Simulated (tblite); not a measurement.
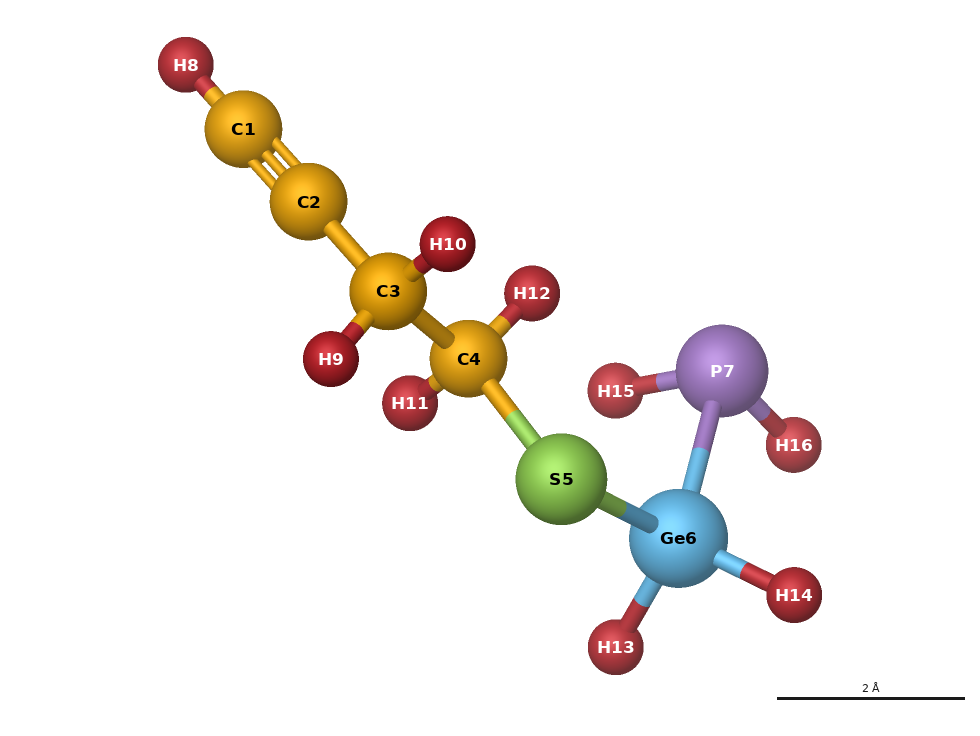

The computed structure is the end point of a GFN2-xTB optimisation. A GFN2-xTB frequency run at this geometry shows a minimum.

What are the angles C2–C1–H8, C2–C3–C4, C2–C3–H9, C4–C3–H9, C4–C3–H10, C4–S5–Ge6, S5–C4–H11, S5–C4–H12, S5–Ge6–P7, S5–Ge6–H14, Ge6–P7–H15, P7–Ge6–H14?

```
     angle  degrees
  C2–C1–H8    178.7
  C2–C3–C4    110.1
  C2–C3–H9    109.5
  C4–C3–H9    109.5
 C4–C3–H10    109.8
 C4–S5–Ge6     99.1
 S5–C4–H11    108.6
 S5–C4–H12    108.4
 S5–Ge6–P7    110.6
S5–Ge6–H14    105.6
Ge6–P7–H15     92.4
P7–Ge6–H14    112.9
```

The GFN2-xTB harmonic vibrations run behind this (16 atoms in its input) needed 1.2 s on one thread of Intel Xeon Platinum 8259CL, with a peak memory of 0.18 GiB. The host was shared, so the time is rough.
